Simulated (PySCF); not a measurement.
**C$_{10}$H$_{23}$AlN$_{2}$ (AlMe2(amdiPr)): density, localisation and related maps**

Input file:

```
{"job": {"kind": "nmr", "xc": "PBE0", "basis": {"default": "pcSseg-1", "Al": "pcSseg-2"}}, "charge": 0, "multiplicity": 1}
Al     1.225313    -0.060813     1.016440
C      0.988389    -0.166364     2.967852
H     -0.074769    -0.127793     3.258401
H      1.500931     0.660474     3.489665
H      1.406452    -1.100761     3.381594
C      3.031437     0.011961     0.236533
H      3.004375     0.101368    -0.862542
H      3.621393    -0.889893     0.475990
H      3.609473     0.871023     0.619808
N     -0.100268     1.034351     0.094776
C     -0.467538     2.397613    -0.195151
C      0.337099     2.942114    -1.374540
C     -0.265507     3.245394     1.053997
C     -0.674937    -0.055126    -0.408348
C     -1.882703     0.006367    -1.295209
N     -0.046924    -1.152033     0.006676
C     -0.355702    -2.538082    -0.271910
C     -1.723067    -2.971950     0.254558
C     -0.130507    -2.923056    -1.733847
H     -1.540619     2.444064    -0.460189
H      0.061389     3.983731    -1.602041
H      1.413600     2.908892    -1.144128
H      0.173417     2.338248    -2.280346
H      0.795251     3.237920     1.353871
H     -0.854066     2.847981     1.893702
H     -0.560483     4.290756     0.878436
H     -2.122152    -0.964205    -1.737569
H     -1.726259     0.733408    -2.104479
H     -2.751543     0.346220    -0.710179
H      0.389590    -3.105863     0.310587
H     -1.830400    -2.687889     1.311843
H     -2.552519    -2.514681    -0.305874
H     -1.837248    -4.064342     0.178602
H     -0.216938    -4.012754    -1.864722
H     -0.859954    -2.450838    -2.409592
H      0.874871    -2.615535    -2.057133
```

Run with:

```sh
OMP_NUM_THREADS=2 python probes_run.py task.json out
```

Geometry: PBE0-D3(BJ)/def2-SVP.

These are results of PBE0/pcSseg-1 Al:pcSseg-2, SCF density, gas phase, non-relativistic in PySCF 2.14.0, not measurements.

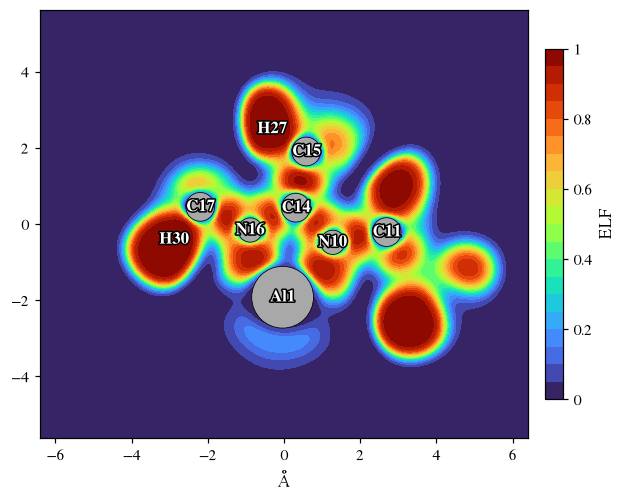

Figure 1. ELF on the plane of atoms Al1, N16 and C14. Grey discs cover the atomic cores.

**What does the map show?**

The plane passes through Al, N, C and H nuclei.
C–N (1.33 Å): the ELF peaks at about 0.90 between the atoms, as expected for a covalent bond.
C–C (1.50 Å): the ELF peaks at about 0.95 between the atoms, as expected for a shared electron pair.
Al–N (1.95 Å): the ELF peaks at about 0.90 in the valence shell of N, 0.7 Å from its nucleus, and is about 0.70 at the midpoint.
C–H (1.09 Å): the ELF climbs to about 1 towards the hydrogen, as it does in any bond to H (an ordinary covalent bond to hydrogen).
C–N (1.44 Å): the ELF peaks at about 0.95 between the atoms, as expected for a shared electron pair.

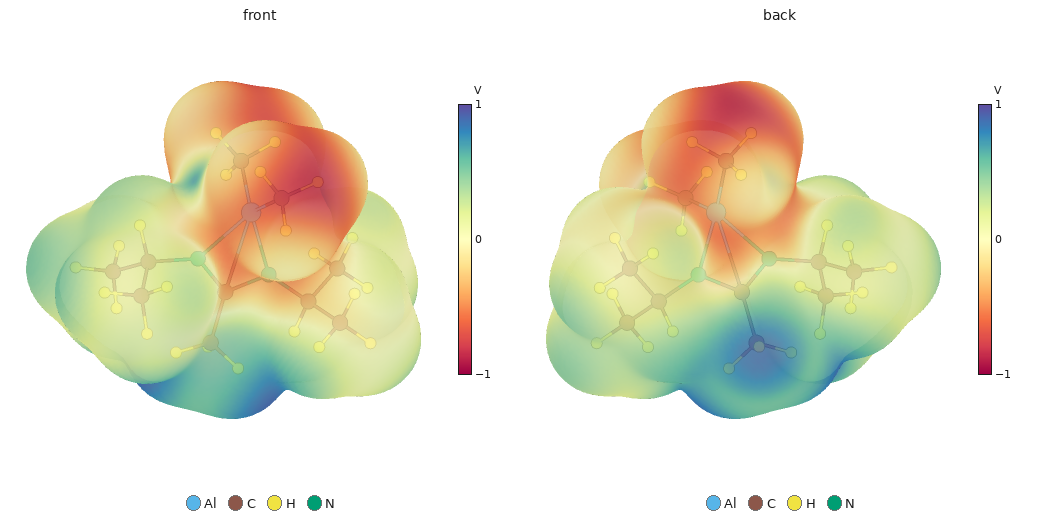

Figure 2. The molecular electrostatic potential painted on the density surface at 0.001 e/bohr³, seen from the front and from behind; red is negative and blue positive.

**Which sites attract a positive test charge, and which a negative one?**

A positive charge is drawn to the negative regions and a negative charge to the positive ones. The most negative region (about −0.9 V) lies over C2 and C6, the most positive (about +0.9 V) over H27, H28, H29 and H35.

The PBE0/pcSseg-1 Al:pcSseg-2 NMR shielding run behind this (36 atoms in its input) took 2.8 min on 2 threads of Intel Xeon Platinum 8259CL, with a peak memory of 3.1 GiB. The host was shared with other jobs.
